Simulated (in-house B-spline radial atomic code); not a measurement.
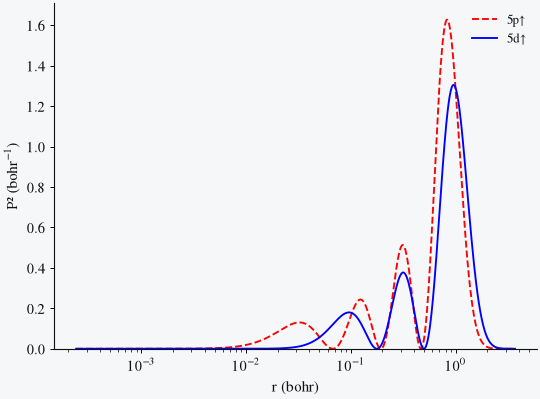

The polonium ion Po¹⁰⁺ in the configuration [Xe] 4f14 5d6 (high spin). The calculation used an in-house B-spline radial code at this level: scalar-relativistic (spin-free one-electron X2C) CAM-B3LYP, spin-polarised, spherical density, exact exchange averaged over the configuration, Fermi nucleus, basis-set limit. Radial functions and radii carry no picture-change correction.

```
Z = 84
electrons = 74.0
configuration = [Xe] 4f14 5d6
hamiltonian = x2c
method = camb3lyp
spin_polarised = True
nucleus = fermi
rms_radius = 5.5628
mass_number = 209
atomic_mass = 208.982430361
speed_of_light = 137.035999084
exact_exchange = averaged over the configuration
```

Launched within a batch that task.json describes:
```bash
python run_scf.py task.json out
```

The plot shows the radial probability densities P² of 5d up and 5p up.

**What does the plot show?**

5p up: outer maximum at 0.828 bohr, ⟨r⟩ = 0.889 bohr, 3 nodes, eigenvalue −267.7 eV; 5d up: outer maximum at 0.954 bohr, ⟨r⟩ = 1.05 bohr, 2 nodes, eigenvalue −185.7 eV.

The calculation behind this took 3.9 s (wall time) on one thread (processor not recorded).
